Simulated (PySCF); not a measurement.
Run report: C$_{7}$H$_{4}$F$_{2}$O, NMR shielding calculation

The run: NMR shielding calculation of C$_{7}$H$_{4}$F$_{2}$O. Method and program: GIAO CAM-B3LYP/pcSseg-1 NMR shielding, non-relativistic, gas phase (PySCF 2.14.0).

The geometry comes from this level: GFN2-xTB. Figures and captions count atoms from 1; the log counts them from 0 in places.

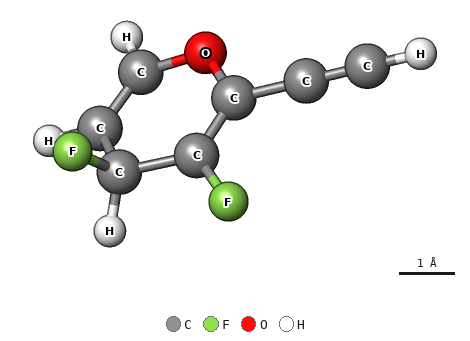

The input geometry (ball-and-stick view, seen at a tilt).

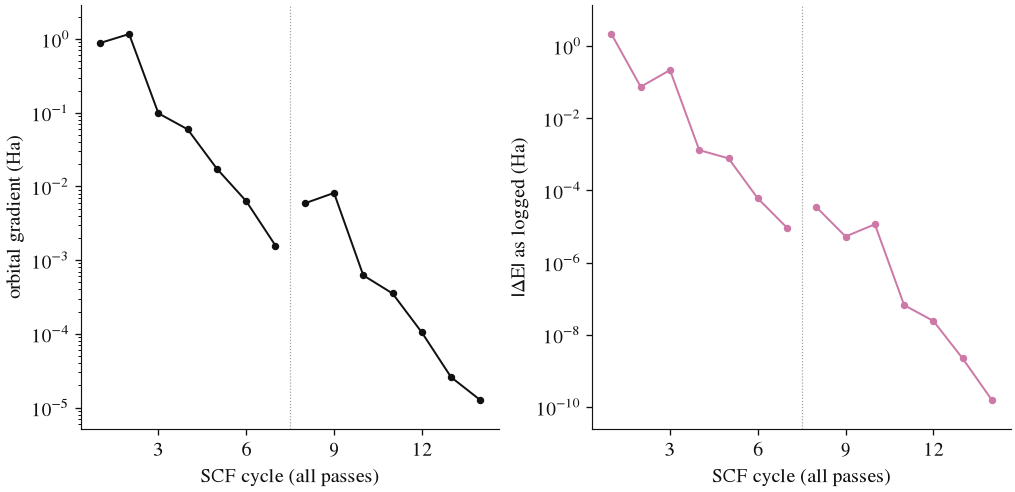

Convergence of the self-consistent field: orbital gradient and size of the energy change against the SCF cycle. The dotted line marks the change from a coarse to the final integration grid. The first 7 cycles use a coarse grid, the final grid takes over at cycle 8, and the field converges after 14 cycles in all.

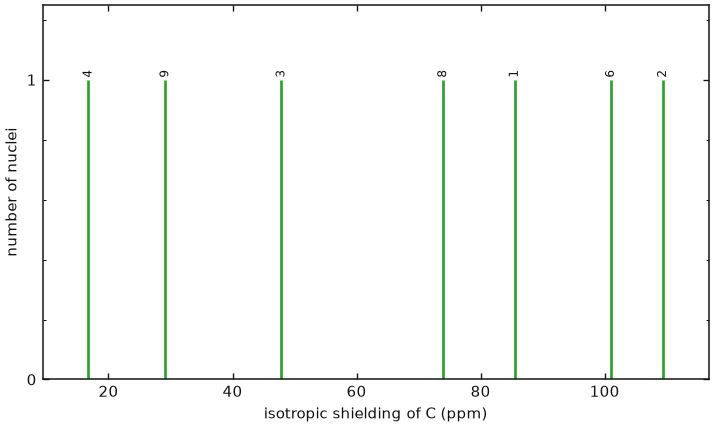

Isotropic shieldings of the carbon nuclei in this fixed geometry, labelled by atom number; shielding grows to the right, so chemical shift grows to the left. The least shielded is C4 (16.8 ppm), the most shielded C2 (109.4 ppm).

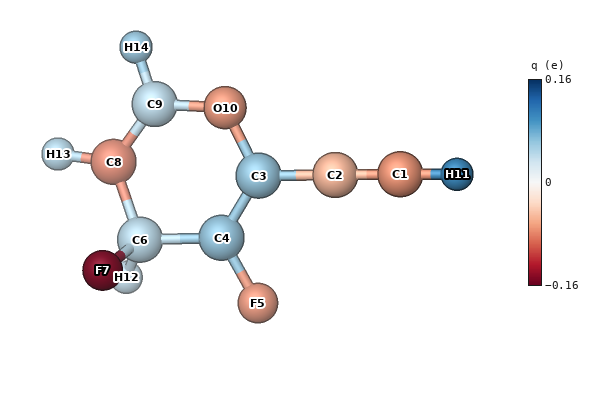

Hirshfeld charges, as the colour of each atom (ball-and-stick view, seen at a tilt; atoms are numbered from 1 in the order of the input). By element: C −0.08 to +0.07, F −0.15 to −0.08, O −0.07 and H +0.05 to +0.10 e.

The input and output of the run follow.

Input:
```
{"job": {"kind": "nmr", "xc": "CAM-B3LYP", "basis": "pcSseg-1", "pop": true}, "charge": 0, "multiplicity": 1}
C      2.837377     1.522389     1.603436
C      1.822861     1.029685     1.193982
C      0.622978     0.444570     0.720586
C      0.599769    -0.568975    -0.163234
F      1.753407    -1.048201    -0.672145
C     -0.654102    -1.231709    -0.623573
F     -0.794312    -2.478858     0.021805
C     -1.813185    -0.364792    -0.250442
C     -1.682906     0.614124     0.640245
O     -0.521529     1.018825     1.192424
H      3.731331     1.945282     1.954078
H     -0.616206    -1.487458    -1.690636
H     -2.778164    -0.613477    -0.655929
H     -2.507998     1.218122     0.987262
```

The first line tells a small driver script what to run in PySCF; the rest is the geometry in Å.

Launch command:
```bash
OMP_NUM_THREADS=1 python <driver script> task.json out
```

Log:
```
coarse grid: 13344 points
cycle   1  E = -543.4286650333  dE =  2.132e+00  |g| = 8.803e-01  |ddm| = 3.818e+00
cycle   2  E = -543.3548867345  dE =  7.378e-02  |g| = 1.167e+00  |ddm| = 1.732e+00
cycle   3  E = -543.5693297475  dE = -2.144e-01  |g| = 9.810e-02  |ddm| = 1.018e+00
cycle   4  E = -543.5706286867  dE = -1.299e-03  |g| = 5.947e-02  |ddm| = 1.142e-01
cycle   5  E = -543.5713990817  dE = -7.704e-04  |g| = 1.734e-02  |ddm| = 4.808e-02
cycle   6  E = -543.5714590777  dE = -6.000e-05  |g| = 6.315e-03  |ddm| = 1.949e-02
cycle   7  E = -543.5714682724  dE = -9.195e-06  |g| = 1.574e-03  |ddm| = 5.936e-03
final grid: 134360 points
cycle   8  E = -543.6712629106  dE = -3.440e-05  |g| = 5.889e-03  |ddm| = 2.928e-02
cycle   9  E = -543.6712576474  dE =  5.263e-06  |g| = 8.156e-03  |ddm| = 1.130e-02
cycle  10  E = -543.6712691470  dE = -1.150e-05  |g| = 6.216e-04  |ddm| = 6.058e-03
cycle  11  E = -543.6712692134  dE = -6.636e-08  |g| = 3.529e-04  |ddm| = 7.852e-04
cycle  12  E = -543.6712692375  dE = -2.410e-08  |g| = 1.046e-04  |ddm| = 3.823e-04
cycle  13  E = -543.6712692397  dE = -2.209e-09  |g| = 2.580e-05  |ddm| = 1.044e-04
cycle  14  E = -543.6712692399  dE = -1.551e-10  |g| = 1.260e-05  |ddm| = 3.190e-05
converged SCF energy = -543.6712692399

GIAO shielding tensors (ppm)
atom      isotropic    diamagn.    paramagn.     s11        s22        s33       span
  0 C       85.502     258.920    -173.419     18.962     38.531    199.013    180.051
  1 C      109.383     247.856    -138.474      8.481     13.053    306.613    298.132
  2 C       47.885     258.311    -210.426    -32.132     64.562    111.225    143.357
  3 C       16.771     251.515    -234.744    -69.491     38.859     80.946    150.436
  4 F      324.159     473.079    -148.920    265.624    316.360    390.492    124.868
  5 C      101.004     239.693    -138.689     64.561     81.279    157.173     92.612
  6 F      312.657     472.821    -160.163    226.039    296.748    415.185    189.146
  7 C       73.958     258.780    -184.822    -29.858     94.195    157.535    187.392
  8 C       29.166     246.312    -217.146    -75.232     50.886    111.844    187.076
  9 O      149.694     395.484    -245.790     37.078    114.260    297.744    260.666
 10 H       28.549      33.167      -4.617     24.557     24.983     36.109     11.552
 11 H       25.677      28.367      -2.690     23.453     24.961     28.617      5.163
 12 H       26.056      29.479      -3.423     23.616     27.188     27.366      3.750
 13 H       24.784      27.980      -3.196     21.164     26.426     26.762      5.598
```

Summary:

- outcome: converged
- total energy: −543.671269 hartree
- HOMO: −8.45 eV
- LUMO: −0.10 eV
- dipole moment: 2.44 D
- isotropic shielding, C: 16.8 to 109.4 ppm
- isotropic shielding, F: 312.7 to 324.2 ppm
- isotropic shielding, O: 149.7 ppm
- isotropic shielding, H: 24.8 to 28.5 ppm
- hardware: 1 CPU thread, shared host
- wall time: 36 s
- peak memory: 1.1 GiB

Remarks:

Settings chosen away from the usual ones: CAM-B3LYP/pcSseg-1.

Hardware: one thread of Arm Neoverse V2. The machine was shared with other jobs.
